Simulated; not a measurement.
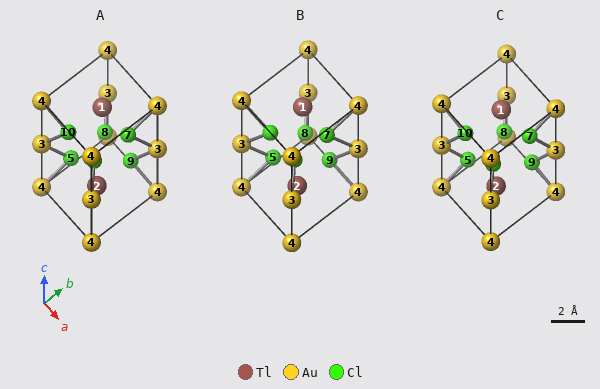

3 geometries from one relaxation of a crystal of TlAuCl₃ (built on the hexagonal perovskite (2H) type) (coarse preliminary run), in shuffled order. The picture is a ball-and-stick view of the cell of the calculation, seen from a free direction.

Case: hexagonal perovskite (2H) type (P6_3/mmc, No. 194).

These are results of DFT PBE, scalar-relativistic, plane waves, PAW, not measurements. Settings: plane-wave cutoff 420 eV; k-point mesh 3 × 3 × 4; occupations gaussian; smearing width 0.1 eV; no spin polarisation; cell and atoms relaxed; force threshold 0.04 eV/Å; at most 70 steps.

Q: Put them in the order of the run, from the start to the converged end.

A: C, A, B. They are steps 0, 1, 5, at +486 meV per atom, +47.7 meV per atom relative to the last. After 4 accepted moves (5 points after the start) the energy has fallen by 486 meV per atom. Largest force component: 5 eV/Å at the start, 0.0084 eV/Å at the end. Pressure: 18.03 GPa at the start and −0.23 GPa at the end. At 1 point the geometry stayed and the basis and grid were re-selected for the new cell (energy shift of 0.2 meV per atom at most each time). The largest moves relative to the cell, 0.32 Å, are those of Cl atoms. Tl and Au stay in place. The drawn cell changes as follows: a = b 7.006 → 7.164 Å (+2.3 %), c 5.986 → 6.213 Å (+3.8 %); the volume changes by +8.5 %. Some distances before and after: Au–Cl 2.319 → 2.640 Å. Among the angles between lasting bonds that change: Au–Cl–Au 80.4° → 72.1°, Cl–Au–Cl 82.8° → 88.9°, Cl–Au–Cl 97.2° → 91.1°. The space group stays P6_3/mmc (No. 194). The run took 59 s on 1 thread of Arm Neoverse V2, on a shared host, peak memory 0.55 GiB.

Limits of the set-up: without a dispersion correction the spacing of layers or molecules that only dispersion holds together is unreliable.
